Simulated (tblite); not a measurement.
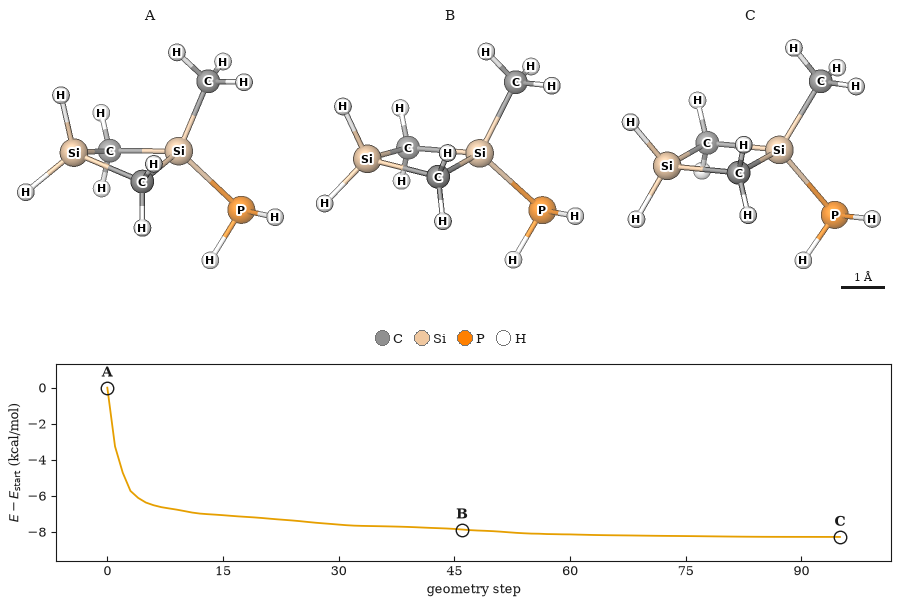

Frames of a relaxation of C3H11PSi2, marked on the history of the run. A ball-and-stick model, seen face on.

Computed with GFN2-xTB geometry optimisation, gas phase in tblite. 

> What happens along the run?

After 95 geometry steps the energy has fallen by 8.28 kcal/mol. The largest move after the best rigid fit is that of an H atom, 0.96 Å. Largest moves by element: H 0.96 Å, Si 0.35 Å, C 0.30 Å, P 0.22 Å. Near-neighbour distances that change, for instance: C–Si 1.818 → 1.904 Å, C–Si 1.876 → 1.933 Å, P–Si 2.202 → 2.259 Å, H–P 1.412 → 1.383 Å. Bond angles that change, for instance: P–Si–C 112.2° → 117.7°, Si–C–Si 86.9° → 92.2°, H–C–H 111.0° → 106.7°. Among other motions, torsion angles change about C–Si by about 25°, C–Si by about 20°, C–Si by about 20°. Cost: 1.3 s on 1 thread of Arm Neoverse N1, with other jobs on the host. From step 0 to 46: an H atom moves most (0.50 Å), energy −7.87 kcal/mol. From step 46 to 95: an H atom moves most (0.49 Å), energy −0.41 kcal/mol.

```json
{"step": "0", "E − E(0), kcal/mol": "0.00"}
{"step": "1", "E − E(0), kcal/mol": "-3.26"}
{"step": "2", "E − E(0), kcal/mol": "-4.71"}
{"step": "3", "E − E(0), kcal/mol": "-5.73"}
{"step": "4", "E − E(0), kcal/mol": "-6.11"}
{"step": "5", "E − E(0), kcal/mol": "-6.37"}
{"step": "6", "E − E(0), kcal/mol": "-6.52"}
{"step": "7", "E − E(0), kcal/mol": "-6.63"}
{"step": "8", "E − E(0), kcal/mol": "-6.70"}
{"step": "9", "E − E(0), kcal/mol": "-6.76"}
{"step": "10", "E − E(0), kcal/mol": "-6.84"}
{"step": "14", "E − E(0), kcal/mol": "-7.04"}
{"step": "19", "E − E(0), kcal/mol": "-7.19"}
{"step": "23", "E − E(0), kcal/mol": "-7.33"}
{"step": "28", "E − E(0), kcal/mol": "-7.52"}
{"step": "32", "E − E(0), kcal/mol": "-7.65"}
{"step": "37", "E − E(0), kcal/mol": "-7.70"}
{"step": "41", "E − E(0), kcal/mol": "-7.76"}
{"step": "46", "E − E(0), kcal/mol": "-7.87"}
{"step": "50", "E − E(0), kcal/mol": "-7.96"}
{"step": "55", "E − E(0), kcal/mol": "-8.09"}
{"step": "59", "E − E(0), kcal/mol": "-8.13"}
{"step": "64", "E − E(0), kcal/mol": "-8.18"}
{"step": "68", "E − E(0), kcal/mol": "-8.20"}
{"step": "73", "E − E(0), kcal/mol": "-8.22"}
{"step": "77", "E − E(0), kcal/mol": "-8.24"}
{"step": "82", "E − E(0), kcal/mol": "-8.26"}
{"step": "86", "E − E(0), kcal/mol": "-8.27"}
{"step": "91", "E − E(0), kcal/mol": "-8.27"}
{"step": "95", "E − E(0), kcal/mol": "-8.28"}
```
